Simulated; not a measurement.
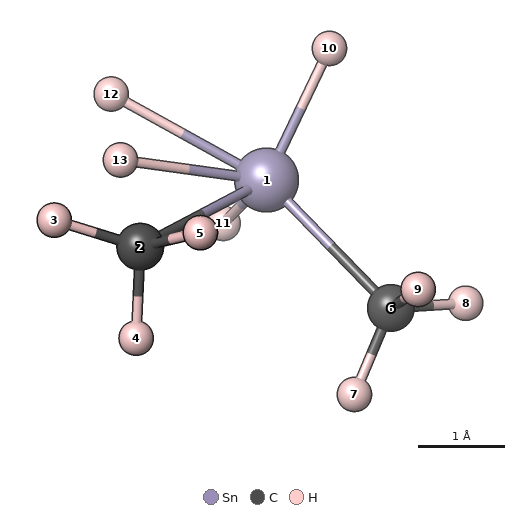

The structure as given in the input (ball-and-stick view, seen at a tilt; atoms are numbered from 1 in the order of the input). Sticks mark near contacts.

# C₂H₁₀Sn: molecular dynamics (part 1 of 5)

C₂H₁₀Sn, computed with RKS B3LYP/def2-SVP.

It belongs to a series of runs on one base structure; here: dynamics from the highest image of the converged band. Figures and captions count atoms from 1; the log counts them from 0 in places.

**What the program printed**
```
Engine: dft, aarch64-unknown-linux-gnu
Functional definition: B3LYP
  parameter a0 = 0.2
  parameter ax = 0.72
  parameter ac = 0.81
  exchange = (1 - a0 - ax)*slater_x + ax*b88_x + a0*exact_x
  correlation = (1 - ac)*vwn_rpa_c + ac*lyp_c
1245 factors; integrals over basis functions are off by at most 3.9e-4 eV
mean field evaluation 1: about -8054.6243 eV, gradient 6.4e1 eV
mean field evaluation 2: about -8043.0288 eV, gradient 8.5e1 eV
mean field evaluation 4: about -8064.8980 eV, gradient 2.8e0 eV
mean field evaluation 8: about -8064.9413 eV, gradient 4.9e-2 eV
mean field evaluation 16: about -8064.9414 eV, gradient 2.1e-5 eV
mean field -8064.94135581 eV, -296.3811282125 hartree, gradient 2.1e-5 eV, S^2 0.000000; 0 other end points of the search recorded, 0 dependent functions left out
the calculation of the forces begins
reference -8064.94162852 eV, -296.3811382342 hartree; 22, 22 occupied and 82, 82 virtual orbitals, 1245 factors
md step     0: t =     0.00 fs  T =   100.0 K  F+E_penalty+E_count = -8064.94135581 eV  E_kin = 0.142186 eV  conserved = -8064.79916981 eV  (26 SCF iters)
these checks for a lower state are left out or cut short: starts, cluster_reference, orbital_swaps, neighbouring_geometries, increment
1245 factors; integrals over basis functions are off by at most 3.8e-4 eV
mean field -8064.93972351 eV, -296.3810682264 hartree, gradient 8.7e-5 eV, S^2 0.000000; 0 other end points of the search recorded, 0 dependent functions left out
the calculation of the forces begins
reference -8064.93999611 eV, -296.3810782444 hartree; 22, 22 occupied and 82, 82 virtual orbitals, 1245 factors
md step     1: t =     0.50 fs  T =    98.9 K  F+E_penalty+E_count = -8064.93972351 eV  E_kin = 0.140606 eV  conserved = -8064.79911744 eV  (26 SCF iters)
[... from here on the SCF iterations and repeated set-up lines of each step are left out, up to the last step ...]
md step     2: t =     1.00 fs  T =    96.1 K  F+E_penalty+E_count = -8064.93564116 eV  E_kin = 0.136662 eV  conserved = -8064.79897867 eV  (26 SCF iters)
md step     3: t =     1.50 fs  T =    93.2 K  F+E_penalty+E_count = -8064.93129342 eV  E_kin = 0.132506 eV  conserved = -8064.79878743 eV  (26 SCF iters)
md step     4: t =     2.00 fs  T =    92.2 K  F+E_penalty+E_count = -8064.92970419 eV  E_kin = 0.131118 eV  conserved = -8064.79858620 eV  (26 SCF iters)
md step     5: t =     2.50 fs  T =    95.4 K  F+E_penalty+E_count = -8064.93407772 eV  E_kin = 0.135667 eV  conserved = -8064.79841118 eV  (26 SCF iters)
md step     6: t =     3.00 fs  T =   104.8 K  F+E_penalty+E_count = -8064.94724170 eV  E_kin = 0.148961 eV  conserved = -8064.79828030 eV  (26 SCF iters)
md step     7: t =     3.50 fs  T =   121.8 K  F+E_penalty+E_count = -8064.97138024 eV  E_kin = 0.173189 eV  conserved = -8064.79819135 eV  (26 SCF iters)
md step     8: t =     4.00 fs  T =   147.7 K  F+E_penalty+E_count = -8065.00808877 eV  E_kin = 0.209953 eV  conserved = -8064.79813573 eV  (26 SCF iters)
md step     9: t =     4.50 fs  T =   183.2 K  F+E_penalty+E_count = -8065.05855553 eV  E_kin = 0.260430 eV  conserved = -8064.79812515 eV  (26 SCF iters)
md step    10: t =     5.00 fs  T =   228.8 K  F+E_penalty+E_count = -8065.12347575 eV  E_kin = 0.325252 eV  conserved = -8064.79822335 eV  (26 SCF iters)
md step    11: t =     5.50 fs  T =   283.9 K  F+E_penalty+E_count = -8065.20224827 eV  E_kin = 0.403688 eV  conserved = -8064.79856057 eV  (26 SCF iters)
md step    12: t =     6.00 fs  T =   346.0 K  F+E_penalty+E_count = -8065.29129976 eV  E_kin = 0.492020 eV  conserved = -8064.79927965 eV  (29 SCF iters)
md step    13: t =     6.50 fs  T =   409.4 K  F+E_penalty+E_count = -8065.38243434 eV  E_kin = 0.582098 eV  conserved = -8064.80033586 eV  (28 SCF iters)
md step    14: t =     7.00 fs  T =   466.3 K  F+E_penalty+E_count = -8065.46419092 eV  E_kin = 0.663030 eV  conserved = -8064.80116054 eV  (28 SCF iters)
md step    15: t =     7.50 fs  T =   513.4 K  F+E_penalty+E_count = -8065.53060666 eV  E_kin = 0.729966 eV  conserved = -8064.80064079 eV  (28 SCF iters)
md step    16: t =     8.00 fs  T =   561.0 K  F+E_penalty+E_count = -8065.59601228 eV  E_kin = 0.797611 eV  conserved = -8064.79840123 eV  (25 SCF iters)
md step    17: t =     8.50 fs  T =   633.0 K  F+E_penalty+E_count = -8065.69671338 eV  E_kin = 0.900082 eV  conserved = -8064.79663162 eV  (26 SCF iters)
md step    18: t =     9.00 fs  T =   745.6 K  F+E_penalty+E_count = -8065.85820241 eV  E_kin = 1.060141 eV  conserved = -8064.79806179 eV  (25 SCF iters)
md step    19: t =     9.50 fs  T =   884.3 K  F+E_penalty+E_count = -8066.05887740 eV  E_kin = 1.257392 eV  conserved = -8064.80148513 eV  (26 SCF iters)
md step    20: t =    10.00 fs  T =  1015.0 K  F+E_penalty+E_count = -8066.24675991 eV  E_kin = 1.443136 eV  conserved = -8064.80362437 eV  (26 SCF iters)
md step    21: t =    10.50 fs  T =  1112.9 K  F+E_penalty+E_count = -8066.38586623 eV  E_kin = 1.582383 eV  conserved = -8064.80348343 eV  (26 SCF iters)
md step    22: t =    11.00 fs  T =  1175.8 K  F+E_penalty+E_count = -8066.47390997 eV  E_kin = 1.671858 eV  conserved = -8064.80205176 eV  (26 SCF iters)
md step    23: t =    11.50 fs  T =  1216.5 K  F+E_penalty+E_count = -8066.53008494 eV  E_kin = 1.729673 eV  conserved = -8064.80041170 eV  (25 SCF iters)
md step    24: t =    12.00 fs  T =  1251.6 K  F+E_penalty+E_count = -8066.57866014 eV  E_kin = 1.779534 eV  conserved = -8064.79912602 eV  (25 SCF iters)
md step    25: t =    12.50 fs  T =  1294.7 K  F+E_penalty+E_count = -8066.63933174 eV  E_kin = 1.840909 eV  conserved = -8064.79842248 eV  (25 SCF iters)
md step    26: t =    13.00 fs  T =  1353.5 K  F+E_penalty+E_count = -8066.72285568 eV  E_kin = 1.924424 eV  conserved = -8064.79843193 eV  (24 SCF iters)
md step    27: t =    13.50 fs  T =  1427.3 K  F+E_penalty+E_count = -8066.82868062 eV  E_kin = 2.029411 eV  conserved = -8064.79927008 eV  (25 SCF iters)
md step    28: t =    14.00 fs  T =  1506.8 K  F+E_penalty+E_count = -8066.94338994 eV  E_kin = 2.142454 eV  conserved = -8064.80093627 eV  (24 SCF iters)
md step    29: t =    14.50 fs  T =  1574.4 K  F+E_penalty+E_count = -8067.04162868 eV  E_kin = 2.238645 eV  conserved = -8064.80298327 eV  (24 SCF iters)
md step    30: t =    15.00 fs  T =  1610.8 K  F+E_penalty+E_count = -8067.09442310 eV  E_kin = 2.290331 eV  conserved = -8064.80409172 eV  (24 SCF iters)
md step    31: t =    15.50 fs  T =  1608.9 K  F+E_penalty+E_count = -8067.09001542 eV  E_kin = 2.287570 eV  conserved = -8064.80244526 eV  (24 SCF iters)
md step    32: t =    16.00 fs  T =  1589.4 K  F+E_penalty+E_count = -8067.05828689 eV  E_kin = 2.259904 eV  conserved = -8064.79838330 eV  (25 SCF iters)
md step    33: t =    16.50 fs  T =  1592.2 K  F+E_penalty+E_count = -8067.06032746 eV  E_kin = 2.263946 eV  conserved = -8064.79638171 eV  (25 SCF iters)
md step    34: t =    17.00 fs  T =  1635.6 K  F+E_penalty+E_count = -8067.12467207 eV  E_kin = 2.325556 eV  conserved = -8064.79911583 eV  (25 SCF iters)
md step    35: t =    17.50 fs  T =  1694.4 K  F+E_penalty+E_count = -8067.21193032 eV  E_kin = 2.409216 eV  conserved = -8064.80271416 eV  (25 SCF iters)
md step    36: t =    18.00 fs  T =  1732.1 K  F+E_penalty+E_count = -8067.26633672 eV  E_kin = 2.462820 eV  conserved = -8064.80351666 eV  (25 SCF iters)
md step    37: t =    18.50 fs  T =  1735.8 K  F+E_penalty+E_count = -8067.27004298 eV  E_kin = 2.468031 eV  conserved = -8064.80201238 eV  (25 SCF iters)
md step    38: t =    19.00 fs  T =  1717.0 K  F+E_penalty+E_count = -8067.24134915 eV  E_kin = 2.441350 eV  conserved = -8064.79999959 eV  (25 SCF iters)
md step    39: t =    19.50 fs  T =  1695.6 K  F+E_penalty+E_count = -8067.20935512 eV  E_kin = 2.410838 eV  conserved = -8064.79851758 eV  (25 SCF iters)
md step    40: t =    20.00 fs  T =  1687.2 K  F+E_penalty+E_count = -8067.19685535 eV  E_kin = 2.399019 eV  conserved = -8064.79783628 eV  (25 SCF iters)
md step    41: t =    20.50 fs  T =  1699.7 K  F+E_penalty+E_count = -8067.21470208 eV  E_kin = 2.416780 eV  conserved = -8064.79792189 eV  (25 SCF iters)
md step    42: t =    21.00 fs  T =  1732.1 K  F+E_penalty+E_count = -8067.26151009 eV  E_kin = 2.462782 eV  conserved = -8064.79872782 eV  (25 SCF iters)
md step    43: t =    21.50 fs  T =  1775.3 K  F+E_penalty+E_count = -8067.32437911 eV  E_kin = 2.524166 eV  conserved = -8064.80021347 eV  (27 SCF iters)
md step    44: t =    22.00 fs  T =  1813.2 K  F+E_penalty+E_count = -8067.38023535 eV  E_kin = 2.578122 eV  conserved = -8064.80211287 eV  (27 SCF iters)
md step    45: t =    22.50 fs  T =  1827.1 K  F+E_penalty+E_count = -8067.40133224 eV  E_kin = 2.597833 eV  conserved = -8064.80349883 eV  (27 SCF iters)
md step    46: t =    23.00 fs  T =  1806.1 K  F+E_penalty+E_count = -8067.37076745 eV  E_kin = 2.568077 eV  conserved = -8064.80269033 eV  (29 SCF iters)
md step    47: t =    23.50 fs  T =  1763.5 K  F+E_penalty+E_count = -8067.30649775 eV  E_kin = 2.507468 eV  conserved = -8064.79902932 eV  (28 SCF iters)
md step    48: t =    24.00 fs  T =  1737.1 K  F+E_penalty+E_count = -8067.26578693 eV  E_kin = 2.469961 eV  conserved = -8064.79582638 eV  (27 SCF iters)
md step    49: t =    24.50 fs  T =  1756.6 K  F+E_penalty+E_count = -8067.29500329 eV  E_kin = 2.497696 eV  conserved = -8064.79730697 eV  (27 SCF iters)
md step    50: t =    25.00 fs  T =  1808.5 K  F+E_penalty+E_count = -8067.37293164 eV  E_kin = 2.571479 eV  conserved = -8064.80145277 eV  (27 SCF iters)
md step    51: t =    25.50 fs  T =  1852.4 K  F+E_penalty+E_count = -8067.43741899 eV  E_kin = 2.633821 eV  conserved = -8064.80359843 eV  (27 SCF iters)
md step    52: t =    26.00 fs  T =  1862.6 K  F+E_penalty+E_count = -8067.45121629 eV  E_kin = 2.648317 eV  conserved = -8064.80289944 eV  (27 SCF iters)
md step    53: t =    26.50 fs  T =  1841.7 K  F+E_penalty+E_count = -8067.41959509 eV  E_kin = 2.618604 eV  conserved = -8064.80099079 eV  (27 SCF iters)
md step    54: t =    27.00 fs  T =  1807.5 K  F+E_penalty+E_count = -8067.36917421 eV  E_kin = 2.569966 eV  conserved = -8064.79920818 eV  (28 SCF iters)
md step    55: t =    27.50 fs  T =  1778.6 K  F+E_penalty+E_count = -8067.32704613 eV  E_kin = 2.528984 eV  conserved = -8064.79806259 eV  (27 SCF iters)
md step    56: t =    28.00 fs  T =  1767.9 K  F+E_penalty+E_count = -8067.31136311 eV  E_kin = 2.513713 eV  conserved = -8064.79765052 eV  (28 SCF iters)
md step    57: t =    28.50 fs  T =  1779.9 K  F+E_penalty+E_count = -8067.32876167 eV  E_kin = 2.530766 eV  conserved = -8064.79799601 eV  (28 SCF iters)
md step    58: t =    29.00 fs  T =  1810.7 K  F+E_penalty+E_count = -8067.37366087 eV  E_kin = 2.574516 eV  conserved = -8064.79914514 eV  (28 SCF iters)
md step    59: t =    29.50 fs  T =  1847.6 K  F+E_penalty+E_count = -8067.42801172 eV  E_kin = 2.627010 eV  conserved = -8064.80100199 eV  (25 SCF iters)
md step    60: t =    30.00 fs  T =  1871.6 K  F+E_penalty+E_count = -8067.46400755 eV  E_kin = 2.661091 eV  conserved = -8064.80291691 eV  (28 SCF iters)
md step    61: t =    30.50 fs  T =  1865.3 K  F+E_penalty+E_count = -8067.45557109 eV  E_kin = 2.652220 eV  conserved = -8064.80335126 eV  (29 SCF iters)
md step    62: t =    31.00 fs  T =  1829.2 K  F+E_penalty+E_count = -8067.40169007 eV  E_kin = 2.600860 eV  conserved = -8064.80082978 eV  (28 SCF iters)
md step    63: t =    31.50 fs  T =  1791.5 K  F+E_penalty+E_count = -8067.34429303 eV  E_kin = 2.547278 eV  conserved = -8064.79701475 eV  (28 SCF iters)
md step    64: t =    32.00 fs  T =  1788.5 K  F+E_penalty+E_count = -8067.33961422 eV  E_kin = 2.542941 eV  conserved = -8064.79667342 eV  (28 SCF iters)
md step    65: t =    32.50 fs  T =  1823.1 K  F+E_penalty+E_count = -8067.39248233 eV  E_kin = 2.592138 eV  conserved = -8064.80034413 eV  (28 SCF iters)
md step    66: t =    33.00 fs  T =  1860.9 K  F+E_penalty+E_count = -8067.44926305 eV  E_kin = 2.645917 eV  conserved = -8064.80334640 eV  (28 SCF iters)
md step    67: t =    33.50 fs  T =  1869.6 K  F+E_penalty+E_count = -8067.46157038 eV  E_kin = 2.658244 eV  conserved = -8064.80332659 eV  (27 SCF iters)
md step    68: t =    34.00 fs  T =  1844.5 K  F+E_penalty+E_count = -8067.42406182 eV  E_kin = 2.622556 eV  conserved = -8064.80150601 eV  (27 SCF iters)
md step    69: t =    34.50 fs  T =  1801.5 K  F+E_penalty+E_count = -8067.36095945 eV  E_kin = 2.561418 eV  conserved = -8064.79954100 eV  (25 SCF iters)
md step    70: t =    35.00 fs  T =  1760.6 K  F+E_penalty+E_count = -8067.30150267 eV  E_kin = 2.503284 eV  conserved = -8064.79821843 eV  (25 SCF iters)
md step    71: t =    35.50 fs  T =  1736.2 K  F+E_penalty+E_count = -8067.26639896 eV  E_kin = 2.468691 eV  conserved = -8064.79770768 eV  (25 SCF iters)
md step    72: t =    36.00 fs  T =  1734.3 K  F+E_penalty+E_count = -8067.26390651 eV  E_kin = 2.465927 eV  conserved = -8064.79797954 eV  (25 SCF iters)
md step    73: t =    36.50 fs  T =  1751.7 K  F+E_penalty+E_count = -8067.28971661 eV  E_kin = 2.490714 eV  conserved = -8064.79900276 eV  (25 SCF iters)
md step    74: t =    37.00 fs  T =  1777.2 K  F+E_penalty+E_count = -8067.32762641 eV  E_kin = 2.526928 eV  conserved = -8064.80069852 eV  (25 SCF iters)
md step    75: t =    37.50 fs  T =  1792.8 K  F+E_penalty+E_count = -8067.35171508 eV  E_kin = 2.549075 eV  conserved = -8064.80264042 eV  (25 SCF iters)
md step    76: t =    38.00 fs  T =  1779.9 K  F+E_penalty+E_count = -8067.33443615 eV  E_kin = 2.530813 eV  conserved = -8064.80362352 eV  (25 SCF iters)
md step    77: t =    38.50 fs  T =  1732.9 K  F+E_penalty+E_count = -8067.26587346 eV  E_kin = 2.463936 eV  conserved = -8064.80193760 eV  (25 SCF iters)
md step    78: t =    39.00 fs  T =  1673.2 K  F+E_penalty+E_count = -8067.17684294 eV  E_kin = 2.379023 eV  conserved = -8064.79782020 eV  (25 SCF iters)
md step    79: t =    39.50 fs  T =  1641.8 K  F+E_penalty+E_count = -8067.12996080 eV  E_kin = 2.334399 eV  conserved = -8064.79556227 eV  (25 SCF iters)
md step    80: t =    40.00 fs  T =  1659.6 K  F+E_penalty+E_count = -8067.15778500 eV  E_kin = 2.359649 eV  conserved = -8064.79813584 eV  (25 SCF iters)
md step    81: t =    40.50 fs  T =  1702.9 K  F+E_penalty+E_count = -8067.22333706 eV  E_kin = 2.421339 eV  conserved = -8064.80199757 eV  (25 SCF iters)
md step    82: t =    41.00 fs  T =  1733.0 K  F+E_penalty+E_count = -8067.26728020 eV  E_kin = 2.464020 eV  conserved = -8064.80326027 eV  (25 SCF iters)
md step    83: t =    41.50 fs  T =  1732.2 K  F+E_penalty+E_count = -8067.26499832 eV  E_kin = 2.462896 eV  conserved = -8064.80210261 eV  (24 SCF iters)
md step    84: t =    42.00 fs  T =  1708.5 K  F+E_penalty+E_count = -8067.22941413 eV  E_kin = 2.429191 eV  conserved = -8064.80022279 eV  (25 SCF iters)
md step    85: t =    42.50 fs  T =  1680.1 K  F+E_penalty+E_count = -8067.18747661 eV  E_kin = 2.388797 eV  conserved = -8064.79867989 eV  (25 SCF iters)
md step    86: t =    43.00 fs  T =  1663.4 K  F+E_penalty+E_count = -8067.16290852 eV  E_kin = 2.365106 eV  conserved = -8064.79780275 eV  (25 SCF iters)
md step    87: t =    43.50 fs  T =  1668.2 K  F+E_penalty+E_count = -8067.16965250 eV  E_kin = 2.372015 eV  conserved = -8064.79763763 eV  (25 SCF iters)
md step    88: t =    44.00 fs  T =  1696.4 K  F+E_penalty+E_count = -8067.21031111 eV  E_kin = 2.412095 eV  conserved = -8064.79821648 eV  (25 SCF iters)
md step    89: t =    44.50 fs  T =  1741.4 K  F+E_penalty+E_count = -8067.27556011 eV  E_kin = 2.475988 eV  conserved = -8064.79957260 eV  (25 SCF iters)
md step    90: t =    45.00 fs  T =  1788.3 K  F+E_penalty+E_count = -8067.34428189 eV  E_kin = 2.542768 eV  conserved = -8064.80151396 eV  (25 SCF iters)
md step    91: t =    45.50 fs  T =  1817.8 K  F+E_penalty+E_count = -8067.38789723 eV  E_kin = 2.584717 eV  conserved = -8064.80318017 eV  (25 SCF iters)
md step    92: t =    46.00 fs  T =  1816.0 K  F+E_penalty+E_count = -8067.38493178 eV  E_kin = 2.582059 eV  conserved = -8064.80287306 eV  (25 SCF iters)
md step    93: t =    46.50 fs  T =  1790.6 K  F+E_penalty+E_count = -8067.34568400 eV  E_kin = 2.546044 eV  conserved = -8064.79963967 eV  (25 SCF iters)
md step    94: t =    47.00 fs  T =  1775.8 K  F+E_penalty+E_count = -8067.32134584 eV  E_kin = 2.525005 eV  conserved = -8064.79634084 eV  (25 SCF iters)
md step    95: t =    47.50 fs  T =  1802.1 K  F+E_penalty+E_count = -8067.35972868 eV  E_kin = 2.562332 eV  conserved = -8064.79739673 eV  (25 SCF iters)
md step    96: t =    48.00 fs  T =  1859.7 K  F+E_penalty+E_count = -8067.44565349 eV  E_kin = 2.644244 eV  conserved = -8064.80140993 eV  (25 SCF iters)
md step    97: t =    48.50 fs  T =  1910.0 K  F+E_penalty+E_count = -8067.51941054 eV  E_kin = 2.715760 eV  conserved = -8064.80365096 eV  (25 SCF iters)
md step    98: t =    49.00 fs  T =  1926.9 K  F+E_penalty+E_count = -8067.54278216 eV  E_kin = 2.739829 eV  conserved = -8064.80295340 eV  (24 SCF iters)
md step    99: t =    49.50 fs  T =  1913.0 K  F+E_penalty+E_count = -8067.52096326 eV  E_kin = 2.720031 eV  conserved = -8064.80093233 eV  (25 SCF iters)
md step   100: t =    50.00 fs  T =  1887.0 K  F+E_penalty+E_count = -8067.48205604 eV  E_kin = 2.683005 eV  conserved = -8064.79905103 eV  (25 SCF iters)
md step   101: t =    50.50 fs  T =  1868.4 K  F+E_penalty+E_count = -8067.45448954 eV  E_kin = 2.656584 eV  conserved = -8064.79790572 eV  (25 SCF iters)
md step   102: t =    51.00 fs  T =  1869.9 K  F+E_penalty+E_count = -8067.45629917 eV  E_kin = 2.658699 eV  conserved = -8064.79759991 eV  (25 SCF iters)
md step   103: t =    51.50 fs  T =  1894.9 K  F+E_penalty+E_count = -8067.49240839 eV  E_kin = 2.694303 eV  conserved = -8064.79810534 eV  (25 SCF iters)
md step   104: t =    52.00 fs  T =  1937.8 K  F+E_penalty+E_count = -8067.55470877 eV  E_kin = 2.755322 eV  conserved = -8064.79938697 eV  (25 SCF iters)
md step   105: t =    52.50 fs  T =  1984.5 K  F+E_penalty+E_count = -8067.62298547 eV  E_kin = 2.821688 eV  conserved = -8064.80129764 eV  (25 SCF iters)
md step   106: t =    53.00 fs  T =  2015.0 K  F+E_penalty+E_count = -8067.66833135 eV  E_kin = 2.865105 eV  conserved = -8064.80322657 eV  (25 SCF iters)
md step   107: t =    53.50 fs  T =  2011.7 K  F+E_penalty+E_count = -8067.66410035 eV  E_kin = 2.860373 eV  conserved = -8064.80372716 eV  (25 SCF iters)
md step   108: t =    54.00 fs  T =  1974.1 K  F+E_penalty+E_count = -8067.60815472 eV  E_kin = 2.806893 eV  conserved = -8064.80126187 eV  (25 SCF iters)
md step   109: t =    54.50 fs  T =  1930.5 K  F+E_penalty+E_count = -8067.54207399 eV  E_kin = 2.744928 eV  conserved = -8064.79714586 eV  (25 SCF iters)
md step   110: t =    55.00 fs  T =  1920.7 K  F+E_penalty+E_count = -8067.52707573 eV  E_kin = 2.730906 eV  conserved = -8064.79616927 eV  (25 SCF iters)
md step   111: t =    55.50 fs  T =  1953.5 K  F+E_penalty+E_count = -8067.57722053 eV  E_kin = 2.777627 eV  conserved = -8064.79959379 eV  (25 SCF iters)
md step   112: t =    56.00 fs  T =  1997.2 K  F+E_penalty+E_count = -8067.64270894 eV  E_kin = 2.839780 eV  conserved = -8064.80292888 eV  (24 SCF iters)
md step   113: t =    56.50 fs  T =  2016.5 K  F+E_penalty+E_count = -8067.67057021 eV  E_kin = 2.867209 eV  conserved = -8064.80336077 eV  (25 SCF iters)
md step   114: t =    57.00 fs  T =  2002.0 K  F+E_penalty+E_count = -8067.64846988 eV  E_kin = 2.846634 eV  conserved = -8064.80183557 eV  (25 SCF iters)
md step   115: t =    57.50 fs  T =  1966.2 K  F+E_penalty+E_count = -8067.59567982 eV  E_kin = 2.795690 eV  conserved = -8064.79998983 eV  (25 SCF iters)
md step   116: t =    58.00 fs  T =  1927.5 K  F+E_penalty+E_count = -8067.53926196 eV  E_kin = 2.740620 eV  conserved = -8064.79864198 eV  (25 SCF iters)
md step   117: t =    58.50 fs  T =  1900.4 K  F+E_penalty+E_count = -8067.50014405 eV  E_kin = 2.702159 eV  conserved = -8064.79798501 eV  (26 SCF iters)
md step   118: t =    59.00 fs  T =  1892.4 K  F+E_penalty+E_count = -8067.48878971 eV  E_kin = 2.690767 eV  conserved = -8064.79802241 eV  (25 SCF iters)
md step   119: t =    59.50 fs  T =  1903.0 K  F+E_penalty+E_count = -8067.50450699 eV  E_kin = 2.705731 eV  conserved = -8064.79877645 eV  (26 SCF iters)
md step   120: t =    60.00 fs  T =  1923.5 K  F+E_penalty+E_count = -8067.53521089 eV  E_kin = 2.734963 eV  conserved = -8064.80024803 eV  (25 SCF iters)
md step   121: t =    60.50 fs  T =  1938.4 K  F+E_penalty+E_count = -8067.55826462 eV  E_kin = 2.756139 eV  conserved = -8064.80212609 eV  (25 SCF iters)
```

Run time: the B3LYP/def2-SVP dynamics run behind this (13 atoms in its input) needed 7.8 min of wall time on 2 threads of Arm Neoverse V2, with a peak memory of 0.22 GiB. Launch command: `dft run input.yaml --threads 2 --pin off --max-ram 3072MiB --backend cpu --events-out ev --progress --plain --runs-dir out`. The host was shared, and the program was a development build.
